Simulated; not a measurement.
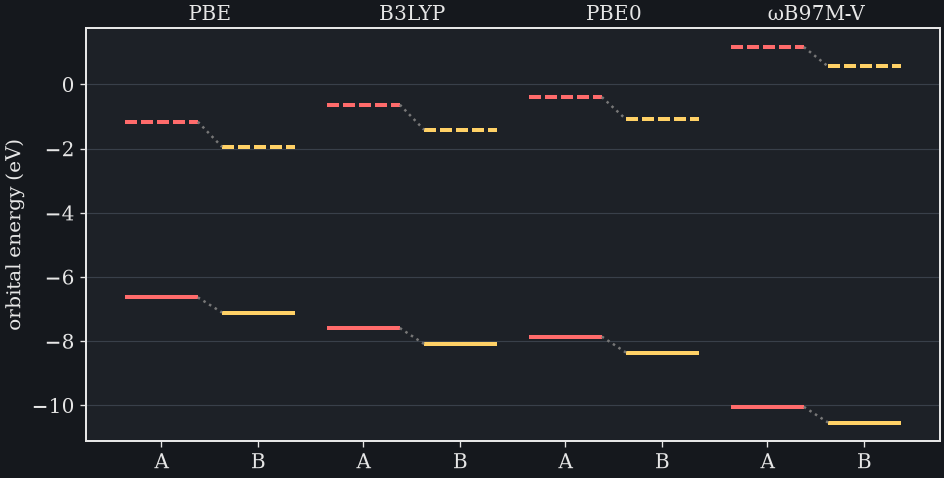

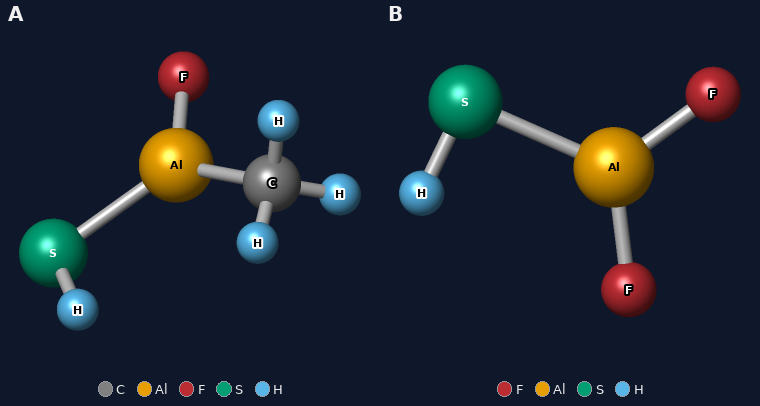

One change: A, CH₄AlFS (SMILES [CH3][Al]([F])[SH]), becomes B, AlHSF₂ (SMILES [F][Al]([F])[SH]). CH₃ on Al is replaced by F. HOMO (solid) and LUMO (dashed) computed in def2-TZVPP at PBE0-D4/def2-TZVP geometries, both minima by their frequencies, gas phase. Empty levels above zero depend strongly on the basis.

What does the change do to HOMO and LUMO?

Answer. PBE: the HOMO falls by 0.47 eV, the LUMO falls by 0.78 eV, and the separation goes from 5.47 to 5.16 eV. B3LYP: the HOMO falls by 0.49 eV, the LUMO falls by 0.78 eV, and the separation goes from 6.96 to 6.67 eV. PBE0: the HOMO falls by 0.50 eV, the LUMO falls by 0.70 eV, and the separation goes from 7.46 to 7.27 eV. ωB97M-V: the HOMO falls by 0.49 eV, the LUMO falls by 0.60 eV, and the separation goes from 11.21 to 11.10 eV.

Do the functionals agree on the effect?

Answer. They agree on the direction for both levels; the HOMO shift lies between −0.50 and −0.47 eV and the LUMO shift between −0.78 and −0.60 eV, while the separations themselves differ by up to 5.9 eV between functionals.
